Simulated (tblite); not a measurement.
**SClO2F (sulfuryl chloride fluoride) at GFN1-xTB**

What is the vertical singlet–triplet gap of SClO2F (sulfuryl chloride fluoride) at GFN1-xTB? 

The calculation is run with tblite 0.8.0.

18 further runs of the same task are left out: 18 set aside as unsound or not needed.

### Step 1. The structure to begin with

The species is SClO2F (5 atoms), meant as a singlet with charge 0. SMILES: `O=S(=O)(F)Cl`. Geometry: relaxed at PBE0-D4/def2-TZVP.

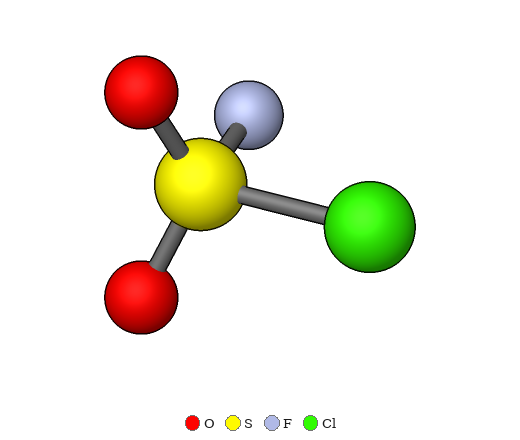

Viewed from a chosen angle; oxygen red, sulfur yellow, fluorine light blue, chlorine green.

### Step 2. Energy and forces at GFN1-xTB

Contents of run.py:

```python
"""GFN1-xTB energy and gradient"""
import json
import numpy as np
from tblite.interface import Calculator

symbols = ["O", "S", "O", "F", "Cl"]
numbers = np.array([8, 16, 8, 9, 17])
positions = np.array([  # bohr
    [-0.233457, -0.307440, 2.840277],
    [0.189369, -0.274275, 0.210062],
    [2.188303, -1.566470, -0.986739],
    [-2.295431, -1.150390, -1.074101],
    [0.151197, 3.298593, -0.989498],
])

calc = Calculator("GFN1-xTB", numbers, positions, charge=0, uhf=0)
calc.set("verbosity", 0)
calc.set("accuracy", 0.1)
calc.add("spin-polarization", 1.0)
wfn = calc.singlepoint()

print(f"Total energy: {wfn.get('energy') * 27.211386:.8f} eV")
eps = np.atleast_2d(wfn.get("orbital-energies")) * 27.211386
occ = np.atleast_2d(wfn.get("orbital-occupations"))
filled = occ.sum(axis=0) if eps.shape[0] == 1 else occ[0]
homo = np.nonzero(filled > 0.5)[0].max()
print(f"HOMO {eps[0, homo]:.4f} eV")
if homo + 1 < eps.shape[1]:
    print(f"LUMO {eps[0, homo + 1]:.4f} eV, gap {eps[0, homo + 1] - eps[0, homo]:.4f} eV")
mu = wfn.get("dipole") * 2.541746
print(f"|mu|: {np.linalg.norm(mu):.4f} D, components " + " ".join(f"{c:.4f}" for c in mu))
q = wfn.get("charges")
g = wfn.get("gradient")
print("atom     charge      dE/dx        dE/dy        dE/dz   (Eh/bohr)")
for i, s in enumerate(symbols):
    print(f"{s:<2}{i + 1:<3} {q[i]:9.4f} {g[i, 0]:12.7f} {g[i, 1]:12.7f} {g[i, 2]:12.7f}")
print(f"gradient norm {np.linalg.norm(g):.6f} Eh/bohr")
out = {k: np.asarray(wfn.get(k)).tolist() for k in ("energy", "gradient", "charges", "dipole", "orbital-energies", "orbital-occupations")}
out.update(symbols=symbols, positions=(positions * 0.529177210903).tolist())
json.dump(out, open("results.json", "w"))
```

Run with:

```
$ python run.py
```

Standard output:

```text
Total energy: -609.23167216 eV
HOMO -14.0543 eV
LUMO -9.0537 eV, gap 5.0006 eV
|mu|: 2.7759 D, components -0.7933 2.3369 -1.2709
atom     charge      dE/dx        dE/dy        dE/dz   (Eh/bohr)
O 1     -0.2985   -0.0014611    0.0078154   -0.0053339
S 2      0.5856   -0.0093916   -0.0388788    0.0068356
O 3     -0.2985   -0.0030105    0.0086217   -0.0028922
F 4     -0.1308    0.0146980    0.0102156    0.0059405
Cl5      0.1422   -0.0008347    0.0122261   -0.0045500
gradient norm 0.048543 Eh/bohr
```

It took 0.12 s on 1 thread of Arm Neoverse V2, shared host.

### Step 3. The triplet, same level

Contents of start.xyz:

```xyz
5

O     -0.123540    -0.162690     1.503010
S      0.100210    -0.145140     0.111160
O      1.158000    -0.828940    -0.522160
F     -1.214690    -0.608760    -0.568390
Cl     0.080010     1.745540    -0.523620
```

Contents of calc.py:

```python
import json
import numpy as np
from tblite.interface import Calculator
from tblite.interface import symbols_to_numbers

symbols = list(map(str, np.loadtxt("start.xyz", skiprows=2, usecols=0, dtype=str, ndmin=1)))
numbers = np.array(symbols_to_numbers(symbols))
positions = np.loadtxt("start.xyz", skiprows=2, usecols=(1, 2, 3), ndmin=2) / 0.529177210903

tb = Calculator("GFN1-xTB", numbers, positions, charge=0, uhf=2)
tb.set("verbosity", 0)
tb.set("accuracy", 0.1)
tb.add("spin-polarization", 1.0)
wfn = tb.singlepoint()

print(f"total energy: {wfn.get('energy') * 627.5095:.8f} kcal/mol")
eps = np.atleast_2d(wfn.get("orbital-energies")) * 27.211386
occ = np.atleast_2d(wfn.get("orbital-occupations"))
filled = occ.sum(axis=0) if eps.shape[0] == 1 else occ[0]
homo = np.nonzero(filled > 0.5)[0].max()
print(f"HOMO {eps[0, homo]:.4f} eV")
if homo + 1 < eps.shape[1]:
    print(f"LUMO {eps[0, homo + 1]:.4f} eV, gap {eps[0, homo + 1] - eps[0, homo]:.4f} eV")
mu = wfn.get("dipole") * 2.541746
print(f"Dipole moment: {np.linalg.norm(mu):.4f} D, components " + " ".join(f"{c:.4f}" for c in mu))
q = wfn.get("charges")
g = wfn.get("gradient")
print("atom     charge      dE/dx        dE/dy        dE/dz   (Eh/bohr)")
for i, s in enumerate(symbols):
    print(f"{s:<2}{i + 1:<3} {q[i]:9.4f} {g[i, 0]:12.7f} {g[i, 1]:12.7f} {g[i, 2]:12.7f}")
print(f"gradient norm {np.linalg.norm(g):.6f} Eh/bohr")
out = {k: np.asarray(wfn.get(k)).tolist() for k in ("energy", "gradient", "charges", "dipole", "orbital-energies", "orbital-occupations")}
out.update(symbols=symbols, positions=(positions * 0.529177210903).tolist())
json.dump(out, open("results.json", "w"))
```

Run with:

```
$ python calc.py
```

Standard output:

```text
total energy: -13937.31831885 kcal/mol
HOMO -9.0004 eV
LUMO -5.8684 eV, gap 3.1320 eV
Dipole moment: 4.2396 D, components -0.6624 3.8354 -1.6810
atom     charge      dE/dx        dE/dy        dE/dz   (Eh/bohr)
O 1     -0.3582    0.0101520    0.0177689   -0.0712605
S 2      0.5484   -0.0214065    0.0050495   -0.0152177
O 3     -0.3582   -0.0501206    0.0491052    0.0239785
F 4     -0.1891    0.0618417    0.0346636    0.0277300
Cl5      0.3571   -0.0004666   -0.1065874    0.0347697
gradient norm 0.173423 Eh/bohr
```

Wall time 0.12 s (1 thread of Arm Neoverse V2, shared host).

### Step 4. Summary of results

At GFN1-xTB:

```
                                        quantity         value
                           singlet: total energy  -22.38885 Eh
                          singlet: dipole moment        2.78 D
                            singlet: HOMO energy     -14.05 eV
                            singlet: LUMO energy      -9.05 eV
                          singlet: HOMO–LUMO gap       5.00 eV
               singlet: largest force on an atom    2.087 eV/Å
                           triplet: total energy  -22.21053 Eh
                          triplet: dipole moment        4.24 D
  triplet: HOMO energy (as the program lists it)      -9.00 eV
  triplet: LUMO energy (as the program lists it)      -5.87 eV
               triplet: largest force on an atom    5.765 eV/Å
vertical energy of the triplet above the singlet      4.852 eV
```

At this shape the triplet lies 4.85 eV (112 kcal/mol) above the singlet. The largest force (singlet) is 2.09 eV/Å: the shape isn't a stationary point for this species at this level. Mulliken charges (singlet) run from -0.30 on O1 to +0.59 on S2. Mulliken charges (triplet) run from -0.36 on O1 to +0.55 on S2.
